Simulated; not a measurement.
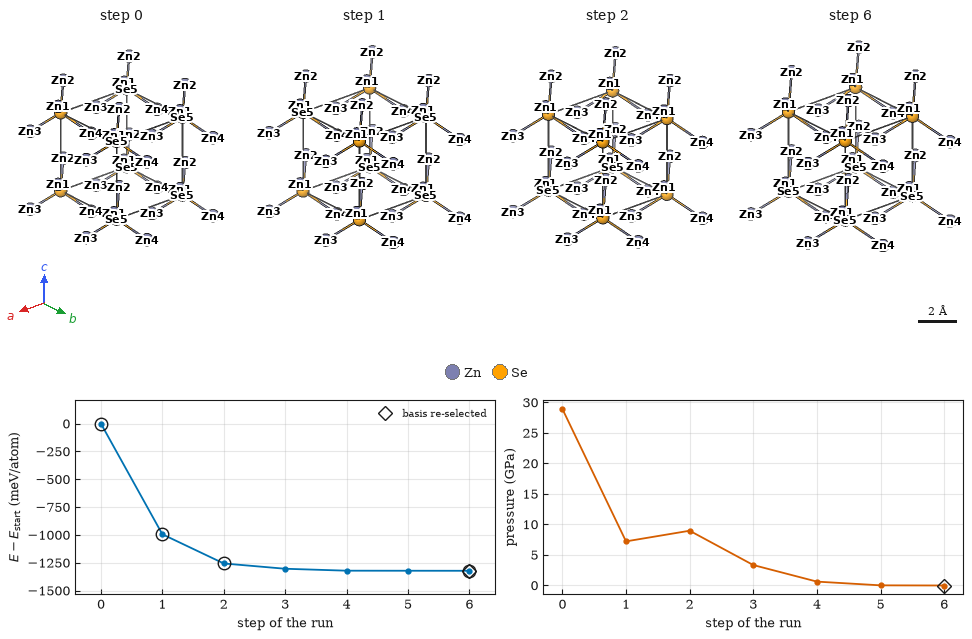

Frames of a relaxation of a crystal of Zn₄Se (a generated structure, set up in P-43m) (coarse preliminary run), marked on the history of the run. Style: ball-and-stick. Shown: the cell of the calculation, from a free direction.

Method: DFT PBE, scalar-relativistic, plane waves, PAW. (plane-wave cutoff 420 eV; k-point mesh 4 × 4 × 4; occupations gaussian; smearing width 0.1 eV; no spin polarisation; cell and atoms relaxed; force threshold 0.04 eV/Å; at most 70 steps)

> Describe the path.

The largest moves relative to the cell, 0.43 Å, are those of Zn1, Zn2, Zn3 and Zn4. Zn2 goes along [−1 −1 1]. Se stays in place. The volume changes by +5.4 %, with a = b = c 4.560 → 4.641 Å (+1.8 %). Among the contacts that change: Zn1–Se5 1.975 → 2.439 Å. The space group stays P-43m (No. 215). The energy falls by 1322 meV per atom in 5 accepted moves (6 points after the start). Largest force component: 5.2 eV/Å at the start, 0.0046 eV/Å at the end. Pressure: 28.94 GPa at the start and −0.02 GPa at the end. The SCF was repeated once at an unchanged geometry on a basis and grid sized afresh for the cell, which shifted the energy by 0.4 meV per atom at most. Cost: 29 s on 1 thread of Arm Neoverse V2, with other jobs on the host, peak memory 0.33 GiB. Energy changes below include the shifts from bases selected anew. From step 0 to 1: Zn atoms move most (0.20 Å), volume +2.9 %, energy −994 meV per atom. From step 1 to 2: Zn atoms move most (0.19 Å), volume −10.5 %, energy −262 meV per atom. From step 2 to 6: Zn atoms move most (0.03 Å), volume +14.4 %, energy −65.8 meV per atom.
